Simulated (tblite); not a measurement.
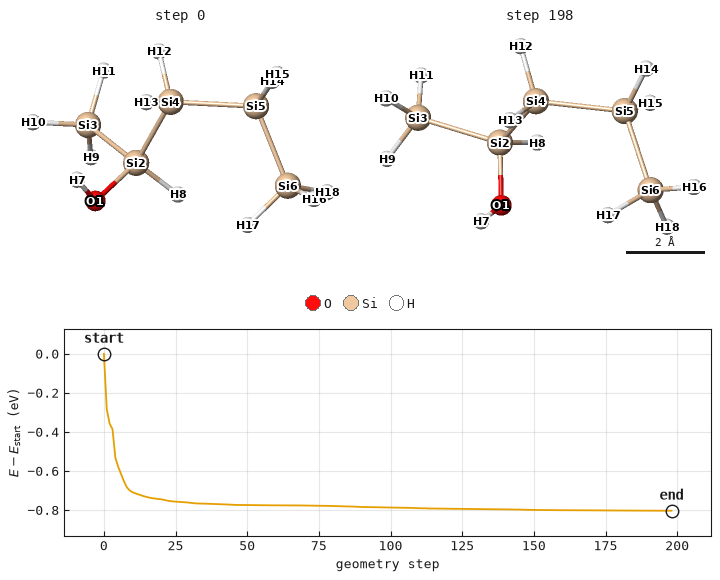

First and last geometry of a relaxation of Si₅H₁₂O, with the history of the run. The picture is a ball-and-stick view, seen at a tilt.

Level of theory: tblite, GFN2-xTB geometry optimisation, gas phase. 

Q: What do the curves and the structures tell?

A: It converged. The largest move after the best rigid fit is that of H7, 2.09 Å. Largest moves by element: H 2.09 Å, O 1.83 Å, Si 0.96 Å. Near-neighbour distances that change, for instance: Si2–Si3 2.207 → 2.320 Å, Si2–Si4 2.217 → 2.324 Å, Si5–Si6 2.210 → 2.314 Å, O1–Si2 1.734 → 1.644 Å. Bond angles that change, for instance: O1–Si2–H8 110.2° → 97.0°, Si2–O1–H7 111.2° → 122.7°, Si3–Si2–Si4 108.4° → 119.0°. Among other motions, groups turn about Si2–Si3 by about 65°, Si4–Si5 by about 50°, Si2–Si4 by about 35°. The energy falls by 0.803 eV in 198 geometry steps.

The GFN2-xTB geometry optimisation behind this (18 atoms in its input) took 3.8 s (wall time) on one thread of Arm Neoverse N1, with a peak memory of 0.18 GiB. The host was shared with other jobs.
